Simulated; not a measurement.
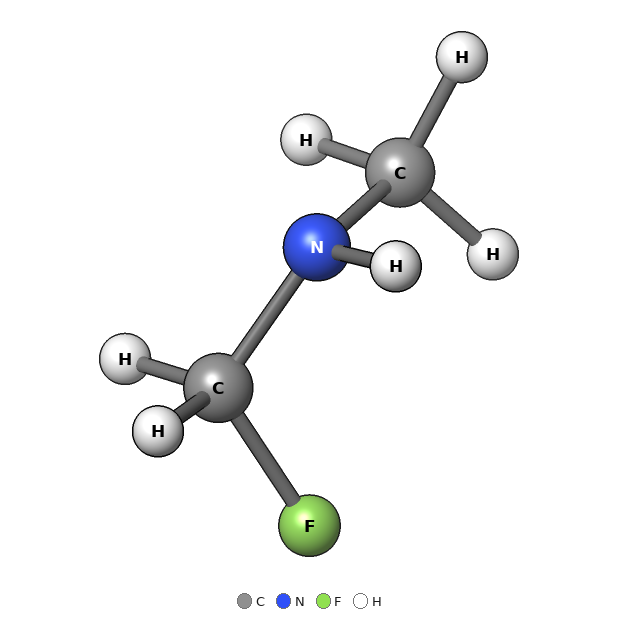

Starting geometry of the run.

Input file:

```yaml
crystal:
  periodic: [false, false, false]
  atoms:
    - {symbol: C, position_ang: [-0.750418, 0.926767, 0.243181]}
    - {symbol: N, position_ang: [0.561845, 0.381871, -0.040442]}
    - {symbol: C, position_ang: [0.670006, -1.010672, -0.032150]}
    - {symbol: F, position_ang: [-0.108349, -1.646186, -1.023064]}
    - {symbol: H, position_ang: [-1.509163, 0.666575, -0.504327]}
    - {symbol: H, position_ang: [-1.088755, 0.552942, 1.212991]}
    - {symbol: H, position_ang: [-0.685603, 2.013720, 0.312531]}
    - {symbol: H, position_ang: [0.975017, 0.787953, -0.868128]}
    - {symbol: H, position_ang: [0.316467, -1.410906, 0.921866]}
    - {symbol: H, position_ang: [1.702052, -1.313263, -0.219358]}
basis:
  gaussian: {orbitals: "6-31G*"}
hamiltonian: {xc: {name: PBE}}
md: {timestep: 2 fs, n_steps: 20, ensemble: nvt_langevin, temperature: 500, initial_velocities: maxwell_boltzmann, friction: 0.01, seed: 455}
```

Command:

```sh
dft run in.yaml --threads 2 --pin off --events-out ev --progress --plain --max-ram 4352MiB
```

Result (its end):

```
mean field -6370.41698575 eV, -234.1085062028 hartree, gradient 1.1e-5 eV, S^2 0.000000; 1 other end points of the search recorded, 0 dependent functions left out
the calculation of the forces begins
reference -6370.41700404 eV, -234.1085068749 hartree; 17, 17 occupied and 55, 55 virtual orbitals, 910 factors
md step    20: t =    40.00 fs  T =   313.8 K  F+E_penalty+E_count = -6370.41698575 eV  E_kin = 0.405569 eV  (47 SCF iters)
Total energy: -6370.41700404 eV, -234.1085068749 hartree
Atom 0 at    -0.885926     0.855372     0.170501 Å, force     0.547194    -0.806125    -2.479786 eV/Å
Atom 1 at     0.557341     0.351665     0.130527 Å, force    -2.495539     1.088586     0.780002 eV/Å
Atom 2 at     0.710101    -1.030388     0.041669 Å, force    -0.449276    -0.537465    -0.450554 eV/Å
Atom 3 at    -0.008322    -1.728639    -0.981000 Å, force    -0.150236     0.342106    -0.441611 eV/Å
Atom 4 at    -1.269750     1.056492    -0.933941 Å, force     0.409240    -0.805069     1.712201 eV/Å
Atom 5 at    -1.488374     0.037009     0.633227 Å, force    -0.012316     0.831270    -0.041203 eV/Å
Atom 6 at    -0.971457     1.852762     0.602103 Å, force     0.102728     0.018388     0.868290 eV/Å
Atom 7 at     0.989091     0.815570    -0.642992 Å, force     0.738259     0.401841    -0.754634 eV/Å
Atom 8 at     0.378991    -1.571715     0.925959 Å, force     0.128528     0.141801     0.753916 eV/Å
Atom 9 at     1.749107    -1.152801    -0.186704 Å, force     1.181418    -0.675335     0.053379 eV/Å
Dipole moment:     0.048508     0.273251     0.034589 e Å
```

The calculation finished and met its thresholds.

Time and hardware: the calculation behind this (10 atoms in its input) took 18 s of wall time on 2 threads of AMD EPYC 7B13. The host was shared with other jobs. The program was a development build.
